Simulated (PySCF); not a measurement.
## Geometry relaxation, with input and output: Si2PH6O3 (part 1 of 2)

- system: Si2PH6O3, multiplicity 2
- method: PBE0-D3(BJ)/def2-SVP geometry optimisation, gas phase (PySCF 2.14.0)

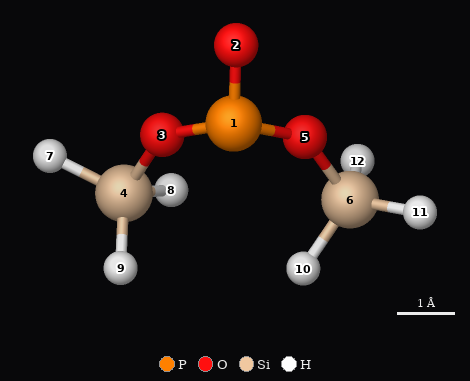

Fig. 1: The starting structure (ball-and-stick view, seen at a tilt; atoms are numbered from 1 in the order of the input). Bond lengths as drawn: H–Si 1.43 to 1.47 Å, O–P 1.49 to 1.63 Å and O–Si 1.63 to 1.66 Å.

Results in brief:

```csv
quantity,value
outcome,converged
total energy,−1148.618642 hartree
⟨S²⟩,0.754
dipole moment,3.14 D
point group,C1
hardware,"1 CPU thread, shared host"
wall time,8.3 min
peak memory,0.68 GiB
```

Input file:
```
{"job": {"xc": "PBE0", "basis": "def2-SVP", "d3": "d3bj", "grid": 2, "kind": "geom", "shake": 0.01}, "charge": 0, "multiplicity": 2}
P     -0.746536     1.278238     1.010751
O     -2.071958     1.802461     1.433770
O     -0.542680    -0.217264     1.488745
Si     0.429982    -1.554787     1.298969
O     -0.680693     1.162053    -0.610603
Si     0.284775     0.847871    -1.883492
H     -0.150540    -2.396594     2.354798
H      0.210717    -2.062436    -0.057743
H      1.791797    -1.170924     1.529001
H      1.538073     0.247347    -1.398625
H      0.489582     2.134803    -2.508829
H     -0.514028    -0.098354    -2.639741
```

The first line tells a small driver script what to run in PySCF; the rest is the geometry in Å.

Command:
```bash
OMP_NUM_THREADS=1 python <driver script> task.json out
```

The program's output:
```
step   0  E = -1148.60152064  max force = 0.032594
step   1  E = -1148.61229191  max force = 0.007541
step   2  E = -1148.61269337  max force = 0.002600
step   3  E = -1148.61280945  max force = 0.001865
step   4  E = -1148.61295126  max force = 0.002402
step   5  E = -1148.61309268  max force = 0.002970
step   6  E = -1148.61321096  max force = 0.002346
step   7  E = -1148.61327804  max force = 0.001336
step   8  E = -1148.61331541  max force = 0.001136
step   9  E = -1148.61334661  max force = 0.001219
step  10  E = -1148.61337505  max force = 0.001211
step  11  E = -1148.61341481  max force = 0.001124
step  12  E = -1148.61346110  max force = 0.001402
step  13  E = -1148.61364115  max force = 0.002114
step  14  E = -1148.61371386  max force = 0.000865
step  15  E = -1148.61396064  max force = 0.003157
step  16  E = -1148.61461995  max force = 0.008903
step  17  E = -1148.61512208  max force = 0.012653
step  18  E = -1148.61635389  max force = 0.011433
step  19  E = -1148.61731289  max force = 0.004500
step  20  E = -1148.61781973  max force = 0.004256
step  21  E = -1148.61801414  max force = 0.005430
step  22  E = -1148.61822555  max force = 0.003804
step  23  E = -1148.61841432  max force = 0.001974
step  24  E = -1148.61847346  max force = 0.000855
step  25  E = -1148.61850904  max force = 0.000846
step  26  E = -1148.61858280  max force = 0.001436
step  27  E = -1148.61862086  max force = 0.001318
step  28  E = -1148.61863919  max force = 0.000434
step  29  E = -1148.61864180  max force = 0.000134
optimisation converged
```

Trajectory as extended XYZ (Å, eV, eV/Å), 30 frames, from step=0 to step=29:
```
12
Properties=species:S:1:pos:R:3:forces:R:3 step=0 energy=-31255.03936
P    -0.7465    1.2782    1.0108   -0.7632   0.6506  -0.6990
O    -2.0720    1.8025    1.4338   -0.0072   0.4160   0.3019
O    -0.5427   -0.2173    1.4888    0.1132  -0.2081   0.2620
Si    0.4300   -1.5548    1.2990   -1.1561  -0.0953   0.2922
O    -0.6807    1.1621   -0.6106   -0.6651   0.3218   1.6760
Si    0.2848    0.8479   -1.8835    0.2395  -0.2410  -0.1408
H    -0.1505   -2.3966    2.3548    0.2318  -0.5832   0.1039
H     0.2107   -2.0624   -0.0577    0.0916  -0.3311  -0.4346
H     1.7918   -1.1709    1.5290    1.1754   0.1420   0.1356
H     1.5381    0.2473   -1.3986    0.4720  -0.1791  -0.0228
H     0.4896    2.1348   -2.5088    0.3580   0.5955  -0.7101
H    -0.5140   -0.0984   -2.6397   -0.0900  -0.4880  -0.7643
12
Properties=species:S:1:pos:R:3:forces:R:3 step=1 energy=-31255.33246
P    -0.9240    1.3246    1.0324   -0.0622  -0.2459   0.1501
O    -2.2187    1.8952    1.4912    0.1156  -0.0109   0.0292
O    -0.6843   -0.2054    1.5229   -0.0012   0.0137   0.0081
Si    0.2781   -1.5750    1.3470   -0.1272   0.1351  -0.0828
O    -0.8119    1.2195   -0.5733    0.0895  -0.0671  -0.3878
Si    0.1811    0.8880   -1.8927   -0.0068   0.0137   0.1384
H    -0.1496   -2.5819    2.3566   -0.0395   0.0903  -0.0313
H     0.1075   -2.1153   -0.0349   -0.0049   0.0070   0.0233
H     1.7013   -1.2057    1.5580    0.1050   0.0297   0.0142
H     1.4619    0.2990   -1.3942   -0.0303   0.0131  -0.0114
H     0.4524    2.1487   -2.6344   -0.0047   0.0289   0.0574
H    -0.5100   -0.0770   -2.7914   -0.0333  -0.0077   0.0926
12
Properties=species:S:1:pos:R:3:forces:R:3 step=2 energy=-31255.34339
P    -0.9342    1.3186    1.0335    0.0697  -0.0468   0.0884
O    -2.2152    1.9021    1.5104    0.0551  -0.0391  -0.0302
O    -0.6924   -0.2067    1.5192   -0.0932   0.0472   0.0533
Si    0.2803   -1.5572    1.3141    0.0219   0.0258  -0.0378
O    -0.8205    1.2099   -0.5744   -0.0683  -0.0062  -0.1337
Si    0.1888    0.8694   -1.8715   -0.0081   0.0186   0.0466
H    -0.1446   -2.5605    2.3226   -0.0111   0.0013   0.0031
H     0.0950   -2.0890   -0.0678    0.0083   0.0016  -0.0013
H     1.7082   -1.1792    1.5167    0.0046   0.0022  -0.0097
H     1.4612    0.2837   -1.3539    0.0093   0.0037  -0.0088
H     0.4642    2.1306   -2.6103    0.0119   0.0050   0.0141
H    -0.5070   -0.1067   -2.7513   -0.0002  -0.0132   0.0160
12
Properties=species:S:1:pos:R:3:forces:R:3 step=3 energy=-31255.34655
P    -0.9299    1.3177    1.0391    0.0756  -0.0020  -0.0112
O    -2.2041    1.9076    1.5217   -0.0107   0.0192  -0.0014
O    -0.6996   -0.2063    1.5247   -0.0778   0.0060   0.0885
Si    0.2751   -1.5492    1.2927    0.0652  -0.0280  -0.0189
O    -0.8291    1.2015   -0.5715   -0.0959   0.0201  -0.0209
Si    0.1921    0.8605   -1.8558    0.0228   0.0119  -0.0018
H    -0.1414   -2.5593    2.2973    0.0036  -0.0142   0.0021
H     0.0766   -2.0680   -0.0919    0.0059   0.0006  -0.0076
H     1.7055   -1.1686    1.4818   -0.0185  -0.0057  -0.0077
H     1.4726    0.3035   -1.3268    0.0129   0.0006  -0.0026
H     0.4523    2.1181   -2.6061    0.0076  -0.0034  -0.0070
H    -0.4864   -0.1426   -2.7178    0.0092  -0.0050  -0.0114
12
Properties=species:S:1:pos:R:3:forces:R:3 step=4 energy=-31255.35040
P    -0.9217    1.3092    1.0452    0.1012   0.1131  -0.0881
O    -2.1743    1.9285    1.5440   -0.0612   0.0352   0.0075
O    -0.7128   -0.2121    1.5421   -0.0650  -0.0497   0.0738
Si    0.2635   -1.5466    1.2673    0.0818  -0.0685  -0.0132
O    -0.8487    1.1842   -0.5702   -0.1235  -0.0030   0.1223
Si    0.1957    0.8560   -1.8375    0.0758  -0.0004  -0.0533
H    -0.1315   -2.5706    2.2664    0.0143  -0.0177  -0.0017
H     0.0395   -2.0453   -0.1207    0.0004   0.0018  -0.0085
H     1.6967   -1.1618    1.4280   -0.0281  -0.0077   0.0035
H     1.4962    0.3645   -1.2910    0.0025  -0.0020   0.0096
H     0.4159    2.1067   -2.6115   -0.0082  -0.0101  -0.0212
H    -0.4345   -0.1980   -2.6750    0.0100   0.0090  -0.0308
12
Properties=species:S:1:pos:R:3:forces:R:3 step=5 energy=-31255.35425
P    -0.9027    1.3026    1.0545    0.0397   0.1134  -0.1429
O    -2.1299    1.9583    1.5691   -0.0609   0.0559   0.0348
O    -0.7252   -0.2193    1.5642   -0.0057  -0.0917   0.0551
Si    0.2505   -1.5479    1.2418    0.0431  -0.0452  -0.0055
O    -0.8725    1.1575   -0.5638   -0.0752  -0.0217   0.1527
Si    0.1951    0.8524   -1.8195    0.0938   0.0062  -0.0655
H    -0.1310   -2.5969    2.2197    0.0136  -0.0145  -0.0026
H     0.0105   -2.0100   -0.1564   -0.0024   0.0005  -0.0024
H     1.6845   -1.1640    1.3908   -0.0174  -0.0058   0.0126
H     1.5212    0.4551   -1.2564   -0.0101  -0.0035   0.0164
H     0.3490    2.0898   -2.6302   -0.0190  -0.0109  -0.0218
H    -0.3655   -0.2630   -2.6266    0.0005   0.0174  -0.0311
12
Properties=species:S:1:pos:R:3:forces:R:3 step=6 energy=-31255.35747
P    -0.8781    1.2903    1.0557   -0.0115   0.0899  -0.1022
O    -2.0728    1.9899    1.5909   -0.0171   0.0238   0.0283
O    -0.7321   -0.2323    1.5848    0.0289  -0.0691  -0.0147
Si    0.2415   -1.5611    1.2371   -0.0143   0.0022   0.0065
O    -0.8941    1.1258   -0.5624   -0.0139  -0.0647   0.1206
Si    0.1879    0.8616   -1.8200    0.0637   0.0220  -0.0380
H    -0.1465   -2.6313    2.1894    0.0065  -0.0038  -0.0036
H     0.0073   -1.9902   -0.1726   -0.0019  -0.0011   0.0016
H     1.6748   -1.1850    1.4015    0.0018  -0.0004   0.0123
H     1.5367    0.5591   -1.2512   -0.0156  -0.0062   0.0134
H     0.2612    2.0881   -2.6580   -0.0175  -0.0066  -0.0096
H    -0.3019   -0.3001   -2.6080   -0.0093   0.0141  -0.0146
12
Properties=species:S:1:pos:R:3:forces:R:3 step=7 energy=-31255.35930
P    -0.8574    1.2829    1.0528   -0.0435   0.0187  -0.0251
O    -2.0295    2.0097    1.6037    0.0217  -0.0038   0.0116
O    -0.7313   -0.2414    1.5923    0.0429  -0.0227  -0.0407
Si    0.2403   -1.5739    1.2450   -0.0435   0.0403   0.0148
O    -0.9047    1.1007   -0.5616    0.0282  -0.0687   0.0269
Si    0.1773    0.8727   -1.8304    0.0089   0.0305  -0.0001
H    -0.1701   -2.6565    2.1738   -0.0019   0.0037  -0.0032
H     0.0309   -1.9823   -0.1748    0.0006  -0.0011   0.0008
H     1.6715   -1.2091    1.4446    0.0124   0.0015   0.0050
H     1.5389    0.6259   -1.2659   -0.0099  -0.0050   0.0021
H     0.1908    2.0943   -2.6784   -0.0045   0.0020   0.0034
H    -0.2728   -0.3081   -2.6138   -0.0113   0.0045   0.0045
12
Properties=species:S:1:pos:R:3:forces:R:3 step=8 energy=-31255.36031
P    -0.8418    1.2753    1.0483   -0.0353  -0.0175   0.0343
O    -1.9969    2.0193    1.6126    0.0293  -0.0167  -0.0045
O    -0.7267   -0.2490    1.5942    0.0298   0.0221  -0.0379
Si    0.2439   -1.5840    1.2569   -0.0358   0.0352   0.0115
O    -0.9102    1.0798   -0.5623    0.0342  -0.0584  -0.0331
Si    0.1653    0.8841   -1.8437   -0.0303   0.0260   0.0196
H    -0.1924   -2.6728    2.1665   -0.0046   0.0042  -0.0021
H     0.0633   -1.9800   -0.1706    0.0034   0.0002  -0.0010
H     1.6725   -1.2302    1.4928    0.0104   0.0014  -0.0016
H     1.5355    0.6664   -1.2896   -0.0011  -0.0019  -0.0062
H     0.1377    2.1077   -2.6885    0.0071   0.0074   0.0095
H    -0.2665   -0.3019   -2.6294   -0.0072  -0.0022   0.0113
12
Properties=species:S:1:pos:R:3:forces:R:3 step=9 energy=-31255.36116
P    -0.8231    1.2644    1.0441   -0.0182  -0.0340   0.0627
O    -1.9596    2.0254    1.6228    0.0168  -0.0120  -0.0112
O    -0.7182   -0.2580    1.5973    0.0111   0.0546  -0.0152
Si    0.2510   -1.5945    1.2707   -0.0103   0.0041   0.0005
O    -0.9161    1.0519   -0.5619    0.0298  -0.0392  -0.0622
Si    0.1476    0.8982   -1.8593   -0.0501   0.0160   0.0242
H    -0.2162   -2.6900    2.1565   -0.0038   0.0020  -0.0009
H     0.1052   -1.9751   -0.1651    0.0043   0.0018  -0.0013
H     1.6759   -1.2539    1.5478    0.0029   0.0008  -0.0053
H     1.5287    0.7085   -1.3235    0.0055   0.0012  -0.0103
H     0.0765    2.1282   -2.6921    0.0138   0.0091   0.0095
H    -0.2679   -0.2903   -2.6500   -0.0018  -0.0043   0.0096
12
Properties=species:S:1:pos:R:3:forces:R:3 step=10 energy=-31255.36194
P    -0.8031    1.2499    1.0415    0.0008  -0.0267   0.0545
O    -1.9224    2.0265    1.6320   -0.0046   0.0003  -0.0105
O    -0.7047   -0.2680    1.6044   -0.0052   0.0623   0.0143
Si    0.2620   -1.6066    1.2860    0.0147  -0.0302  -0.0140
O    -0.9206    1.0181   -0.5599    0.0214  -0.0226  -0.0544
Si    0.1247    0.9156   -1.8765   -0.0445   0.0076   0.0163
H    -0.2351   -2.7076    2.1482   -0.0009  -0.0004   0.0005
H     0.1484   -1.9715   -0.1570    0.0025   0.0028  -0.0006
H     1.6827   -1.2799    1.6003   -0.0043   0.0002  -0.0048
H     1.5191    0.7518   -1.3678    0.0069   0.0021  -0.0087
H     0.0100    2.1573   -2.6869    0.0125   0.0068   0.0048
H    -0.2769   -0.2708   -2.6772    0.0008  -0.0022   0.0028
12
Properties=species:S:1:pos:R:3:forces:R:3 step=11 energy=-31255.36302
P    -0.7744    1.2274    1.0403    0.0108  -0.0059   0.0182
O    -1.8755    2.0227    1.6393   -0.0260   0.0163  -0.0043
O    -0.6802   -0.2818    1.6210   -0.0129   0.0469   0.0487
Si    0.2789   -1.6259    1.3075    0.0306  -0.0578  -0.0313
O    -0.9207    0.9652   -0.5548    0.0154  -0.0052  -0.0239
Si    0.0907    0.9433   -1.8998   -0.0208   0.0044  -0.0020
H    -0.2518   -2.7313    2.1435    0.0029  -0.0032   0.0031
H     0.1966   -1.9715   -0.1424   -0.0007   0.0024   0.0023
H     1.6955   -1.3189    1.6587   -0.0093  -0.0010  -0.0005
H     1.5048    0.8197   -1.4365    0.0041   0.0001  -0.0028
H    -0.0892    2.2027   -2.6705    0.0051   0.0011  -0.0018
H    -0.2908   -0.2367   -2.7190    0.0008   0.0019  -0.0057
12
Properties=species:S:1:pos:R:3:forces:R:3 step=12 energy=-31255.36428
P    -0.7334    1.1951    1.0391    0.0146   0.0222  -0.0347
O    -1.8209    2.0099    1.6367   -0.0377   0.0297   0.0011
O    -0.6379   -0.2993    1.6496   -0.0097   0.0122   0.0721
Si    0.3038   -1.6570    1.3403    0.0325  -0.0686  -0.0443
O    -0.9037    0.8889   -0.5473   -0.0071   0.0071   0.0411
Si    0.0432    0.9875   -1.9329    0.0139   0.0100  -0.0295
H    -0.2662   -2.7606    2.1524    0.0080  -0.0055   0.0048
H     0.2485   -1.9852   -0.1148   -0.0032   0.0005   0.0052
H     1.7171   -1.3790    1.7262   -0.0093  -0.0025   0.0044
H     1.4831    0.9238   -1.5431    0.0018  -0.0052   0.0040
H    -0.2343    2.2685   -2.6367   -0.0047  -0.0065  -0.0088
H    -0.3155   -0.1778   -2.7825    0.0009   0.0067  -0.0152
12
Properties=species:S:1:pos:R:3:forces:R:3 step=13 energy=-31255.36918
P    -0.6586    1.1422    1.0368    0.0030   0.0475  -0.0782
O    -1.7332    1.9873    1.6164   -0.0356   0.0384   0.0055
O    -0.5633   -0.3280    1.6972    0.0057  -0.0281   0.0619
Si    0.3466   -1.7101    1.3880    0.0192  -0.0582  -0.0375
O    -0.8474    0.7675   -0.5350   -0.0005  -0.0177   0.1087
Si   -0.0392    1.0620   -1.9778    0.0480   0.0290  -0.0669
H    -0.2826   -2.8086    2.1628    0.0090  -0.0051   0.0063
H     0.3294   -2.0113   -0.0732   -0.0097   0.0011   0.0092
H     1.7535   -1.4823    1.8256   -0.0093  -0.0002   0.0079
H     1.4296    1.1182   -1.7153   -0.0051  -0.0092   0.0101
H    -0.4895    2.3545   -2.5620   -0.0196  -0.0109  -0.0087
H    -0.3614   -0.0768   -2.8763   -0.0049   0.0133  -0.0184
12
Properties=species:S:1:pos:R:3:forces:R:3 step=14 energy=-31255.37116
P    -0.6525    1.1403    1.0347   -0.0013   0.0153  -0.0219
O    -1.7313    1.9871    1.6055   -0.0118   0.0132  -0.0022
O    -0.5548   -0.3275    1.7056    0.0050   0.0023   0.0149
Si    0.3403   -1.7206    1.3939   -0.0093  -0.0147  -0.0252
O    -0.8341    0.7592   -0.5357    0.0255  -0.0382   0.0445
Si   -0.0344    1.0724   -1.9821    0.0132   0.0334  -0.0229
H    -0.2778   -2.8069    2.1949    0.0045   0.0006   0.0052
H     0.2903   -2.0384   -0.0624   -0.0057  -0.0018   0.0040
H     1.7561   -1.4961    1.8021    0.0011   0.0001   0.0045
H     1.4321    1.1655   -1.7186   -0.0054  -0.0067   0.0052
H    -0.5216    2.3512   -2.5668   -0.0105  -0.0071  -0.0032
H    -0.3284   -0.0714   -2.8840   -0.0052   0.0037  -0.0028
12
Properties=species:S:1:pos:R:3:forces:R:3 step=15 energy=-31255.37787
P    -0.6139    1.1327    1.0280   -0.0648  -0.1064   0.1610
O    -1.7206    1.9780    1.5505    0.0592  -0.0167  -0.0156
O    -0.5128   -0.3212    1.7399    0.0103   0.0822  -0.0981
Si    0.3031   -1.7636    1.4140   -0.0633   0.0993   0.0127
O    -0.7513    0.7126   -0.5340    0.1149  -0.0835  -0.1623
Si   -0.0087    1.1196   -1.9949   -0.1022   0.0255   0.0927
H    -0.2587   -2.7870    2.3318   -0.0080   0.0134   0.0034
H     0.0941   -2.1522   -0.0090    0.0066  -0.0109  -0.0053
H     1.7568   -1.5680    1.6767    0.0203  -0.0012  -0.0173
H     1.4292    1.4175   -1.7317    0.0005   0.0090  -0.0152
H    -0.6878    2.3021   -2.5901    0.0215   0.0154   0.0111
H    -0.1455   -0.0557   -2.8941    0.0050  -0.0260   0.0331
```

Hardware used: one thread of Arm Neoverse V1. The machine was shared with other jobs.
